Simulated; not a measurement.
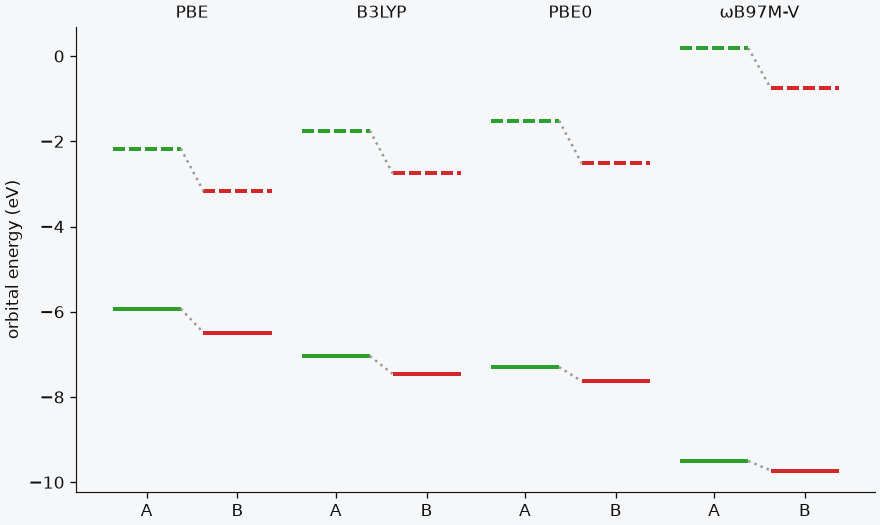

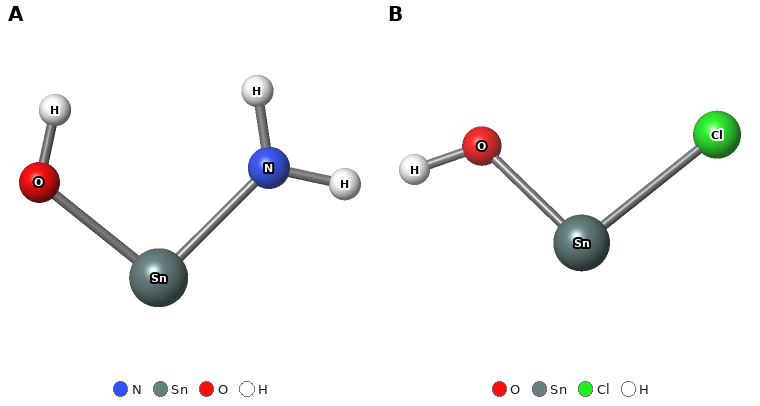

One change: A, SnNH₃O (SMILES [NH2][Sn][OH]), becomes B, SnHOCl (SMILES [OH][Sn][Cl]). NH₂ on Sn is replaced by Cl. HOMO (solid) and LUMO (dashed) computed in def2-TZVPP at PBE0-D4/def2-TZVP geometries, both minima by their frequencies, gas phase. Empty levels above zero depend strongly on the basis.

Question: What does the change do to HOMO and LUMO?

Answer: PBE: the HOMO falls by 0.56 eV, the LUMO falls by 1.00 eV, and the separation goes from 3.76 to 3.32 eV. B3LYP: the HOMO falls by 0.42 eV, the LUMO falls by 1.00 eV, and the separation goes from 5.29 to 4.70 eV. PBE0: the HOMO falls by 0.33 eV, the LUMO falls by 1.00 eV, and the separation goes from 5.78 to 5.11 eV. ωB97M-V: the HOMO falls by 0.23 eV, the LUMO falls by 0.95 eV, and the separation goes from 9.69 to 8.97 eV.

Question: Do the functionals agree on the effect?

Answer: They agree on the direction for both levels; the HOMO shift lies between −0.56 and −0.23 eV and the LUMO shift between −1.00 and −0.95 eV, while the separations themselves differ by up to 5.9 eV between functionals.

Caveats: core potentials past krypton; spin-orbit coupling is left out, and with Sn it can shift these values.
